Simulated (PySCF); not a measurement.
# C2H6Al (SMILES [CH2][AlH][CH3]): UCCSD(T)/6-31+G(d) (spherical functions)

Aim: the vertical doublet–quartet gap of C2H6Al at UCCSD(T)/6-31+G* (spherical functions), from 2 runs. Input form: a Python script.

Program for the calculation: PySCF 2.14.0.

## (1) The system as given

C2H6Al has 9 atoms, charge 0, and is taken as a doublet. As SMILES, `[CH2][AlH][CH3]`. The coordinates come from a PBE0-D4/def2-TZVP relaxation. This is one conformer, not always the lowest.

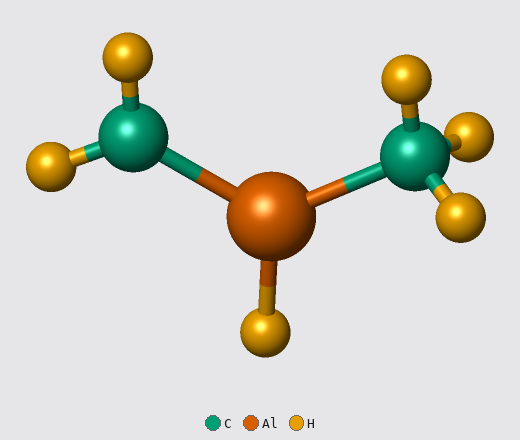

Viewed from a chosen angle; carbon teal, aluminium orange, hydrogen amber.

## (2) A single-point energy at UCCSD(T)/6-31+G(d) (spherical functions)

Input file start.xyz:

```xyz
9

C     -1.001700     0.881800    -1.329500
Al     0.228900     0.665000     0.139600
C      0.616200    -1.098800     0.880100
H     -1.528100     0.061200    -1.816400
H     -1.257300     1.842300    -1.775500
H      0.918900     1.966700     0.740100
H      0.137400    -1.910400     0.327000
H      1.694000    -1.291300     0.896200
H      0.280100    -1.162700     1.921100
```

Input file input.py:

```python
# [CH2][AlH][CH3]
from pyscf import gto, scf, cc

mol = gto.M(
    atom='start.xyz',
    charge=0,
    verbose=4,
    spin=1,
    basis='6-31+g*',
    max_memory=1860,
)

mf = scf.UHF(mol)
mf.conv_tol = 1e-10
mf.kernel()
if not mf.converged:
    mf = mf.newton().run(mf.mo_coeff, mf.mo_occ)

mycc = cc.CCSD(mf, frozen=7)
mycc.kernel()
e_t = mycc.ccsd_t()
e_final = mycc.e_tot + e_t
print('Final energy', e_final)
```

Launch:

```bash
$ OMP_NUM_THREADS=1 python input.py
```

Standard output:

```text
PySCF version 2.14.0

[... 93 lines left out ...]
converged SCF energy = -321.090250763807  <S^2> = 0.75799456  2S+1 = 2.0079786
[... 1 line left out ...]
******** <class 'pyscf.cc.uccsd.UCCSD'> ********
CC2 = 0
CCSD nocc = (np.int64(9), np.int64(8)), nmo = (63, 63)
frozen orbitals 7
max_cycle = 50
direct = 0
conv_tol = 1e-07
conv_tol_normt = 1e-06
diis_space = 6
diis_start_cycle = 0
diis_start_energy_diff = 1e+09
Init t2, MP2 energy = -0.289880541071124
Init E_corr(UCCSD) = -0.289880541072002
cycle = 1  E_corr(UCCSD) = -0.320225816585495  dE = -0.0303452755  norm(t1,t2) = 0.0711683
cycle = 2  E_corr(UCCSD) = -0.329198078833038  dE = -0.00897226225  norm(t1,t2) = 0.024744
cycle = 3  E_corr(UCCSD) = -0.3335574591838  dE = -0.00435938035  norm(t1,t2) = 0.0116675
cycle = 4  E_corr(UCCSD) = -0.333622877448796  dE = -6.5418265e-05  norm(t1,t2) = 0.00284456
cycle = 5  E_corr(UCCSD) = -0.333513773017351  dE = 0.000109104431  norm(t1,t2) = 0.00133892
cycle = 6  E_corr(UCCSD) = -0.333528999200074  dE = -1.52261827e-05  norm(t1,t2) = 0.000410716
cycle = 7  E_corr(UCCSD) = -0.333538180505108  dE = -9.18130503e-06  norm(t1,t2) = 0.000132767
cycle = 8  E_corr(UCCSD) = -0.3335382095058  dE = -2.90006917e-08  norm(t1,t2) = 4.52956e-05
cycle = 9  E_corr(UCCSD) = -0.333537469869651  dE = 7.39636149e-07  norm(t1,t2) = 1.76788e-05
cycle = 10  E_corr(UCCSD) = -0.333537283140182  dE = 1.86729469e-07  norm(t1,t2) = 6.22765e-06
cycle = 11  E_corr(UCCSD) = -0.333537078185207  dE = 2.04954975e-07  norm(t1,t2) = 2.97757e-06
cycle = 12  E_corr(UCCSD) = -0.333537035359806  dE = 4.28254011e-08  norm(t1,t2) = 1.16373e-06
cycle = 13  E_corr(UCCSD) = -0.333537028398075  dE = 6.9617303e-09  norm(t1,t2) = 4.91186e-07
UCCSD converged
E(UCCSD) = -321.4237877922048  E_corr = -0.3335370283980752
UCCSD(T) correction = -0.00817404567817349
Final energy -321.431961837883
```

It took 26 s on 1 thread of Intel Xeon Platinum 8259CL at 2.50GHz (Skylake/Cascade Lake), shared host; peak memory 0.77 GiB.

## (3) The quartet, same level

Input file calc.py:

```python
from pyscf import gto, scf, cc

mol = gto.M(
    atom='''
C     -1.892939     1.666360    -2.512391
Al     0.432558     1.256668     0.263806
C      1.164449    -2.076431     1.663148
H     -2.887690     0.115651    -3.432499
H     -2.375953     3.481442    -3.355209
H      1.736469     3.716524     1.398586
H      0.259648    -3.610133     0.617940
H      3.201196    -2.440203     1.693573
H      0.529312    -2.197185     3.630353
''',
    spin=3,
    verbose=3,
    max_memory=1860,
    unit='bohr',
    basis='6-31+g*',
)

mf = scf.UHF(mol)
mf.conv_tol = 1e-10
mf.kernel()
if not mf.converged:
    mf = mf.newton().run(mf.mo_coeff, mf.mo_occ)

mycc = cc.CCSD(mf, frozen=7)
mycc.kernel()
e_t = mycc.ccsd_t()
e_final = mycc.e_tot + e_t
print(f'total energy: {e_final:.8f} hartree')
```

Launch:

```bash
$ OMP_NUM_THREADS=1 python calc.py
```

Standard output:

```text
WARN: HOMO 0.0294575172160707 >= LUMO -0.298227686292693

WARN: HOMO -0.123831753255706 >= LUMO -0.222248444971643

WARN: HOMO -0.110858485450188 >= LUMO -0.138545140633867

WARN: HOMO -0.113622341958945 >= LUMO -0.123418765910227

WARN: HOMO -0.115869371668275 >= LUMO -0.117557098096554

converged SCF energy = -320.852842104935  <S^2> = 3.77049  2S+1 = 4.0102319
E(UCCSD) = -321.1799428981969  E_corr = -0.3271007932622278
UCCSD(T) correction = -0.00974671767867239
total energy: -321.18968962 hartree
```

Run time: 39 s. Hardware: 1 thread of Intel Xeon Platinum 8259CL at 2.50GHz (Skylake/Cascade Lake), shared host; peak memory 0.77 GiB.

## (4) Summary of results

At UCCSD(T)/6-31+G* (spherical functions), 7 core orbitals frozen:

| quantity | value |
| --- | --- |
| doublet: total energy | -321.43196 Eh |
| doublet: dipole moment (Hartree–Fock density) | 0.62 D |
| doublet: HOMO energy (Hartree–Fock orbitals) (highest over α and β) | -10.29 eV |
| doublet: LUMO energy (Hartree–Fock orbitals) (lowest over α and β) | 0.66 eV |
| doublet: correlation energy (7 core orbitals frozen) | -341.7 mEh |
| doublet: (T) correction | -8.17 mEh |
| doublet: ⟨S²⟩ of the reference determinant | 0.758 |
| doublet: T1 diagnostic | 0.012 |
| quartet: total energy | -321.18969 Eh |
| quartet: dipole moment (Hartree–Fock density) | 0.74 D |
| quartet: HOMO energy (Hartree–Fock orbitals) (highest over α and β) | -3.16 eV |
| quartet: LUMO energy (Hartree–Fock orbitals) (lowest over α and β) | -3.10 eV |
| quartet: correlation energy (7 core orbitals frozen) | -336.8 mEh |
| quartet: (T) correction | -9.75 mEh |
| quartet: ⟨S²⟩ of the reference determinant | 3.770 |
| quartet: T1 diagnostic | 0.030 |
| vertical energy of the quartet above the doublet | 6.593 eV |

**Reading.** At this shape the quartet lies 6.59 eV (152 kcal/mol) above the doublet. The triples (doublet) make up 2.4 % of the correlation energy. Mulliken charges (quartet) of the mean-field density run from -1.72 on Al2 to +0.50 on C3; in a basis this large or diffuse they mean little. The triples (quartet) make up 2.9 % of the correlation energy.
